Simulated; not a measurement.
# Al(111) / 4.5 Å / 7 layers Cd(0001) / 5.5 Å / Al(111): current against voltage, part 2 of 2

Does scattering inside the middle film matter for Al(111) / 4.5 Å / 7 layers Cd(0001) / 5.5 Å / Al(111)?

unnamed code; plane-wave DFT, PBE, PAW files; density and current solved under bias between two reservoirs (Landauer), atoms on ideal sites; PAW set soft_1.

So far. Step 2 (With a voltage probe of 25 meV): The biased cycles converged, and the potential of a lead differs from one period to the next by at most 14 meV, within some hundredths of an eV as wanted.

### 3. Coherent transport alone

The probe is taken away, which leaves coherent transport: elastic scattering and the film's resonances stay, the loss of phase and energy in the film goes, and states bound in the film are filled by rule, by the side they lie on.

Input file input.yaml:

```yaml
crystal:
  lattice:
    - [2.862347037, 0.0, 0.0]
    - [-1.4311735185, 2.4788652485, 0.0]
    - [0.0, 0.0, 88.9949400044]
  atoms:
    - { symbol: Al, position: [0.0, 0.0, 0.0786561573] }
    - { symbol: Al, position: [0.3333333333, 0.6666666667, 0.1049171624] }
    - { symbol: Al, position: [0.6666666667, 0.3333333333, 0.1311781674] }
    - { symbol: Al, position: [0.0, 0.0, 0.1574391725] }
    - { symbol: Al, position: [0.3333333333, 0.6666666667, 0.1837001775] }
    - { symbol: Al, position: [0.6666666667, 0.3333333333, 0.2099611826] }
    - { symbol: Al, position: [0.0, 0.0, 0.2362221876] }
    - { symbol: Al, position: [0.3333333333, 0.6666666667, 0.2624831927] }
    - { symbol: Al, position: [0.6666666667, 0.3333333333, 0.2887441977] }
    - { symbol: Al, position: [0.0, 0.0, 0.3150052028] }
    - { symbol: Al, position: [0.3333333333, 0.6666666667, 0.3412662078] }
    - { symbol: Cd, position: [0.6666666667, 0.3333333333, 0.3918308804] }
    - { symbol: Cd, position: [0.3333333333, 0.6666666667, 0.4260144879] }
    - { symbol: Cd, position: [0.6666666667, 0.3333333333, 0.4601980955] }
    - { symbol: Cd, position: [0.3333333333, 0.6666666667, 0.494381703] }
    - { symbol: Cd, position: [0.6666666667, 0.3333333333, 0.5285653106] }
    - { symbol: Cd, position: [0.3333333333, 0.6666666667, 0.5627489182] }
    - { symbol: Cd, position: [0.6666666667, 0.3333333333, 0.5969325257] }
    - { symbol: Al, position: [0.0, 0.0, 0.6587337922] }
    - { symbol: Al, position: [0.3333333333, 0.6666666667, 0.6849947972] }
    - { symbol: Al, position: [0.6666666667, 0.3333333333, 0.7112558023] }
    - { symbol: Al, position: [0.0, 0.0, 0.7375168073] }
    - { symbol: Al, position: [0.3333333333, 0.6666666667, 0.7637778124] }
    - { symbol: Al, position: [0.6666666667, 0.3333333333, 0.7900388174] }
    - { symbol: Al, position: [0.0, 0.0, 0.8162998225] }
    - { symbol: Al, position: [0.3333333333, 0.6666666667, 0.8425608275] }
    - { symbol: Al, position: [0.6666666667, 0.3333333333, 0.8688218326] }
    - { symbol: Al, position: [0.0, 0.0, 0.8950828376] }
    - { symbol: Al, position: [0.3333333333, 0.6666666667, 0.9213438427] }
kpoints:
  mp_grid: { grid: [8, 8, 1] }
hamiltonian:
  xc: pbe
  pseudopotentials: { kind: paw, paw: { folder: soft_1 } }
scf:
  occupations: { method: fermi_dirac, width: 0.1 }
  max_iter: 80
output:
  current_voltage:
    leads: [[4, 5], [22, 23]]
    bias: [0.5]
    kmesh: [14, 14]
    de: 0.036
    electrode_ends: [10, 18]
  write_potential: true
  write_density: true
  volumetric_format: npy
```

Started as:

```bash
$ dft run input.yaml --threads 4 --pin off --max-ram 15360MiB --backend cpu --events-out ev --progress --plain --runs-dir out
```

Numbers of over 12 decimals in the logs are rounded to 6 here.

The log of the run:

```text
[...]
Crystal: 29 atoms, lattice volume = 631.452 Å³
Basis set: ecut = 420 eV, 12405 PW (Γ)
Bands: 132, of which v1, the nominal top of the filled ones, is band 103 counted from 1 (102 counted from 0)
Symmetry: 6 space group operations
[...]
k-points: 10 of 64 (time reversal used)
[...]
SCF iter   1: F=—  HF=-69615.187262 eV  |F-HF|=—  |Δ(HF+E_count)|=         —  Δρ=3.35e-2  dr2=2.80e3  ethr=3.10e-3  ⟨swp⟩=13.6  Hψ=7155  notcnv=0  defer=28
[...]
SCF iter  12: F=-69604.780396 eV  HF=-69604.780396 eV  |F-HF|=4.78e-8  |Δ(HF+E_count)|=   2.93e-8  Δρ=1.03e-6  dr2=4.94e-8  ethr=4.85e-11  ⟨swp⟩=4.2  Hψ=2931  notcnv=0
SCF 1 converged in 12 iterations: F = -69604.780396 eV  dr2 = 4.94e-8
[...]
bias +0 V, iteration  1: dr2 2.99e-1 eV, mean Fermi level 7.3348 eV
bias +0 V, iteration  2: dr2 1.26e-2 eV, mean Fermi level 7.3310 eV
bias +0 V, iteration  3: dr2 1.91e-4 eV, mean Fermi level 7.3317 eV
bias +0 V, iteration  4: dr2 1.68e-5 eV, mean Fermi level 7.3318 eV
bias +0 V, iteration  5: dr2 1.72e-6 eV, mean Fermi level 7.3318 eV
bias +0 V, iteration  6: dr2 2.73e-7 eV, mean Fermi level 7.3319 eV
bias +0 V, iteration  7: dr2 4.96e-8 eV, mean Fermi level 7.3319 eV
bias +0.5 V, iteration  1: dr2 2.37e2 eV, mean Fermi level 7.2922 eV
bias +0.5 V, iteration  2: dr2 2.53e1 eV, mean Fermi level 7.2829 eV
bias +0.5 V, iteration  3: dr2 2.23e-1 eV, mean Fermi level 7.2784 eV
bias +0.5 V, iteration  4: dr2 3.94e-3 eV, mean Fermi level 7.2805 eV
bias +0.5 V, iteration  5: dr2 3.09e-4 eV, mean Fermi level 7.2806 eV
bias +0.5 V, iteration  6: dr2 1.29e-5 eV, mean Fermi level 7.2809 eV
bias +0.5 V, iteration  7: dr2 3.10e-5 eV, mean Fermi level 7.2808 eV
bias +0.5 V, iteration  8: dr2 1.80e-7 eV, mean Fermi level 7.2809 eV
bias +0.5 V, iteration  9: dr2 5.48e-8 eV, mean Fermi level 7.2808 eV
transmission: 144 of 1368 steps passed
transmission: 274 of 1368 steps passed
[...]
transmission: 1368 of 1368 steps passed
[...]
SCF converged after 12 iterations
Free energy (F): -69604.780396 eV
[...]
Internal energy: -69604.379656 eV  (E = F + TS)
E sigma→0 (E₀):  -69604.580026 eV
Entropy (-TS):   -0.400740 eV (-13.819 meV/atom)
Fermi energy:    7.320476 eV
[...]
--- Band table (eV; the first three rows and the last of 10) ---
  k-point 0: bands = [... 99 lower, 5.8173, 6.8246, 7.0035, 7.1802, 8.1677, 8.3037, 8.6502, 9.4726, ... 25 higher]
  k-point 1: bands = [... 99 lower, 6.2222, 7.2220, 7.3486, 7.5905, 8.5294, 8.6454, 9.0596, 9.8128, ... 25 higher]
  k-point 2: bands = [... 99 lower, 7.5243, 8.2107, 8.2604, 8.7716, 9.1011, 9.1586, 9.5248, 9.5550, ... 25 higher]
  k-point 9: bands = [... 99 lower, 6.6966, 6.6994, 6.7908, 6.7925, 7.0299, 7.0320, 7.0958, 7.0994, ... 25 higher]
--- Current–voltage curve ---
[...]
electrodes : end at 30.37 and 58.62 Å
  density    : 185 bands, filled at a thermal energy of 1.000e-1 eV; current at 300 K
[...]
+0.5     1.0069e-6           8.1476e-7            1.0112e-6       4.2933e-9     +0.491           6.45e-3           13.7   9
  At 0 V the conductance is 1.5369e-6 S, 2.1661e13 S/m².
  At 0.5 V, more electrons lie in bound states, which couple to no lead and are filled by their side, than have moved since 0 V: before a thin film that holds them the field can be low. See output.current_voltage.electrode_ends.
```

It took 4.1 min on 4 threads of Arm Neoverse V1, shared host; peak memory 2.8 GiB; 16 min of CPU time.

Numbers from this step:

```
conductance at 0 V                        : 2.17e13 S/m²
conductance at 0 V per cell               : 0.01984 G₀
current at 0.5 V                          : 1.01e-6 A
voltage drop at 0.5 V                     : 0.4910 V
I/V at the lowest positive bias, per cell : 0.02599 G₀
```

Cell area 7.095 Å². Table of current through one cell, I by bias:

```csv
bias (V),"current through one cell, I (μA)"
0.000,0
0.500,1.01
```

Curves for up to five of the biases; the window between the two Fermi levels is ±V/2. Transmission per spin, zone mean against energy, zero at the mean Fermi level; read off at these points:

```csv
energy (eV),0 V,0.5 V
-0.540,-,0.0104
-0.468,-,0.0406
-0.396,-,0.0388
-0.360,-,0.0209
-0.288,0.0271,0.0112
-0.216,0.0378,0.0154
-0.144,0.0227,0.0251
-0.108,0.0179,0.0318
-0.036,0.0154,0.0323
0.000,0.0173,0.0449
0.036,0.0219,0.0299
0.108,0.0399,0.0205
0.144,0.0473,0.0196
0.216,0.0490,0.0226
0.252,0.0794,0.0297
0.288,0.0670,0.0401
0.360,-,0.0547
0.396,-,0.0513
0.468,-,0.0933
0.540,-,0.0453
```

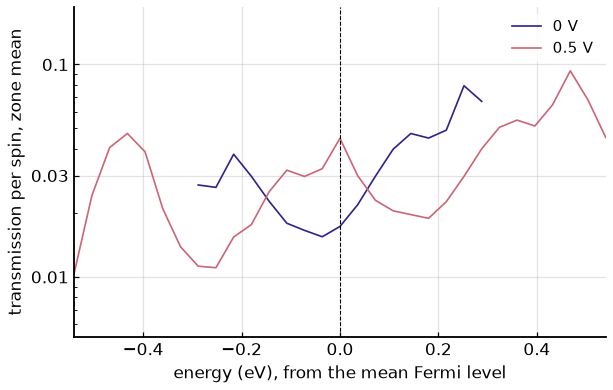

Transmission per spin, zone mean against energy.

Open channels of the leads at 0 V, zone mean against energy, zero at the Fermi level:

```csv
energy (eV),channels left,channels right
-0.288,1.20,1.20
-0.252,1.26,1.26
-0.216,1.26,1.26
-0.180,1.26,1.26
-0.144,1.29,1.29
-0.108,1.35,1.35
-0.072,1.35,1.35
-0.036,1.44,1.44
0.000,1.38,1.38
0.036,1.38,1.38
0.072,1.38,1.38
0.108,1.32,1.32
0.144,1.35,1.35
0.180,1.41,1.41
0.216,1.38,1.38
0.252,1.44,1.44
0.288,1.44,1.44
```

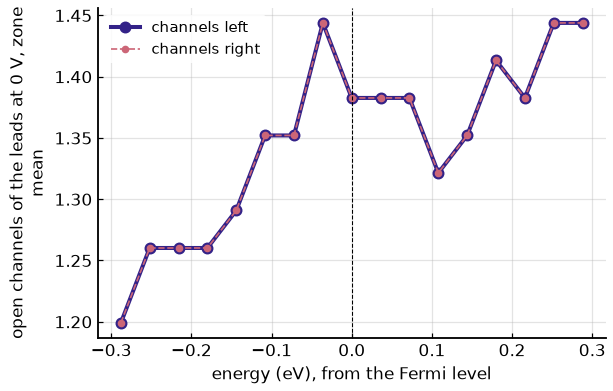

Open channels of the leads at 0 V, zone mean, plotted against energy.

The Hartree potential energy less that at 0 V, planar mean, 0.5 V by z:

```csv
z (Å),"Hartree potential energy less that at 0 V, planar mean, 0.5 V (eV)"
0,-0.0648
10,0.198
20,0.195
30,0.195
40,0.169
50,0.169
60,-0.297
70,-0.293
80,-0.298
```

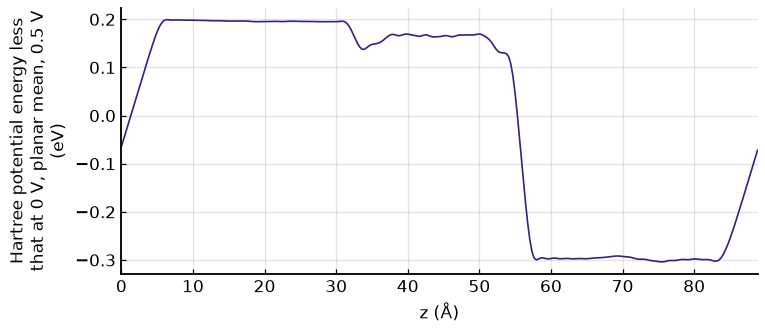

Hartree potential energy less that at 0 V, planar mean, 0.5 V against z.

The conductance at 0 V is 2.2e13 S/m², 12 % under the 2.5e13 S/m² of the last finished run.

### 4. Summary of results

```json
{
 "conductance at 0 V, with the probe": "2.5e13 S/m²",
 "current density at 0.5 V, with the probe": "1.49e13 A/m²",
 "voltage drop at 0.5 V, with the probe": "0.491 V"
}
```

In words: With the voltage probe the junction passes 1.5e13 A/m² at 0.5 V and has a conductance of 2.5e13 S/m² at 0 V. With 0.023 G0 per surface cell the junction is in the tunnelling regime. 98.1 % of the bias falls between the cuts in the two leads at 0.5 V, the rest at the reservoirs. On every other k-point the current with the probe differs by up to 13 % (at 0.5 V), so the mesh isn't converged. On every other k-point the current without the probe differs by up to 19 % (at 0.5 V), so the mesh isn't converged. With the voltage probe the current at 0.5 V is 1.05 times that of coherent transport alone, a difference no larger than the currents' own change on the half mesh. Cd(0001) is compressed by 3.9 % in plane to fit Al(111), at its own atomic volume.

[Logs are printed without paths, hosts, clocks, repeated set-up lines and the standing remarks that a program may print on its own settings, such as how far it seeks lower states.]

[Hosts, paths, dates, database ids (printed as entryN), source tags and the programs' standing remarks are cut or masked in the printed files.]
